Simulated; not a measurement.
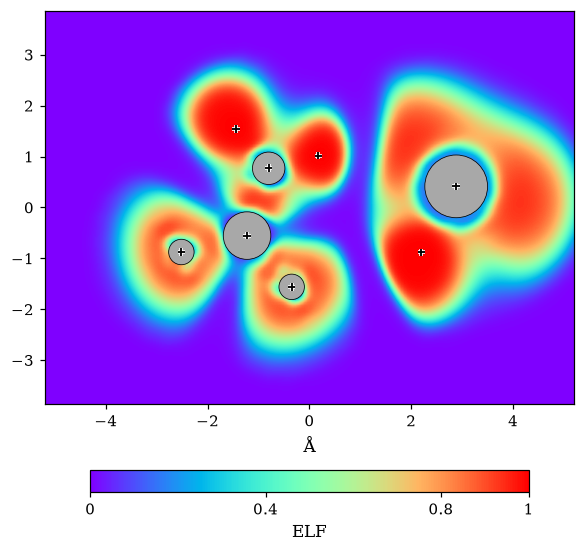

The electron localisation function on a plane through atoms (crosses mark nuclei in the plane; grey discs cover the cores).

Method: RKS PBE0-D4/def2-TZVPP.

Candidates:
A. C₂H₈AlNO
B. CH₃F₃OSi
C. BF₂H₂N···H₂Se

Which candidate gave the map?

Candidate C: BF₂H₂N···H₂Se on the plane of atoms N2, B1 and F4, which holds B, N, F, Se and H. Se6···H8 (2.77 Å): the ELF dips to about 0.05 between them: a non-bonded, intermolecular contact. B–F (1.33 Å): the ELF peaks at about 0.85 between the atoms, as expected for a shared but strongly polarised pair.

Timing: 3 timed runs behind this (PBE0-D4/def2-TZVPP; inputs of 9 to 13 atoms) took 1.6 to 1.8 s of wall time each, on 8 threads of virtual AMD Turin. The hosts were shared, so the times are rough. The program was a development build.
